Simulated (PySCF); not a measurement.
## Electronic structure of CHF₃···C₂H₃N (SMILES FC(F)F.[C-]#[N+]C) in real space

Input

```
{"job": {"kind": "inter", "xc": "PBE0", "basis": "def2-SVPD", "disp": "d3bj", "pairs": false}, "charge": 0, "multiplicity": 1, "parts": [{"atoms": "0-4", "charge": 0, "multiplicity": 1}, {"atoms": "5-10", "charge": 0, "multiplicity": 1}]}
F     -0.637578    -0.761896    -0.713156
C      0.227392     0.052114    -0.110974
F      1.249080    -0.678135     0.330236
F      0.689959     0.912093    -1.014997
H     -0.271200     0.581442     0.714917
C     -5.217394     0.399012     1.157727
N     -3.834733     0.643731     1.253969
C     -2.682619     0.833879     1.324196
H     -5.403565    -0.452610     0.487564
H     -5.630185     0.167244     2.150205
H     -5.731655     1.284833     0.757833
```

Run with:

```sh
OMP_NUM_THREADS=1 python cluster_run.py task.json out
```

Geometry: PBE0-D3(BJ)/def2-SVP.

These are results of PBE0-D3(BJ)/def2-SVPD, SCF density, gas phase in PySCF 2.14.0, not measurements.

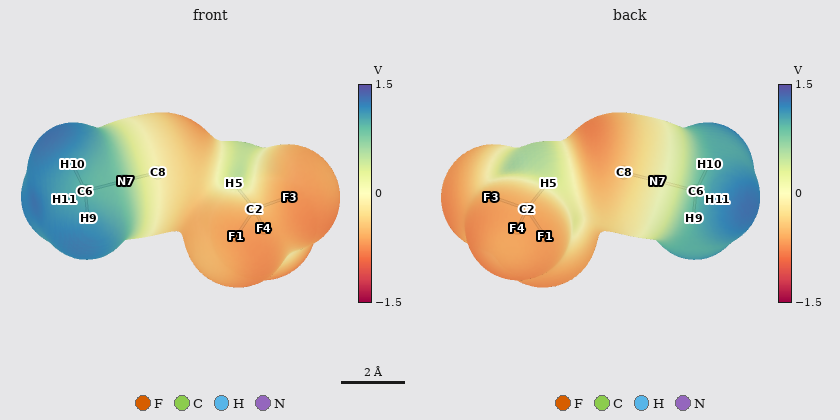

Figure 1. The molecular electrostatic potential painted on the density surface at 0.001 e/bohr³, seen from the front and from behind; red is negative and blue positive.

Question: Where is the surface potential most negative and most positive?

Answer: The most negative region (about −0.8 V) lies over F3, F4 and C8, the most positive (about +1.3 V) over C6, H9, H10 and H11.

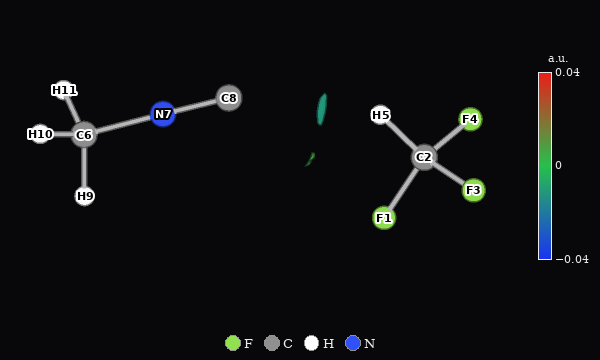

Figure 2. Non-covalent interaction (NCI) plot: the surface where the reduced density gradient is 0.4, for densities under 0.05 a.u., coloured by sign(λ₂)ρ; seen at a tilt.

Question: Which non-covalent interactions does the plot reveal?

Answer: Between H5 on one side and C8 on the other: a weakly attractive contact (blue-green).

Run time: the PySCF run behind this (11 atoms in its input) took 72 s (wall time) on one thread of Intel Xeon at 2.5 GHz, with a peak memory of 0.62 GiB. The host was shared with other jobs, which can slow a run.
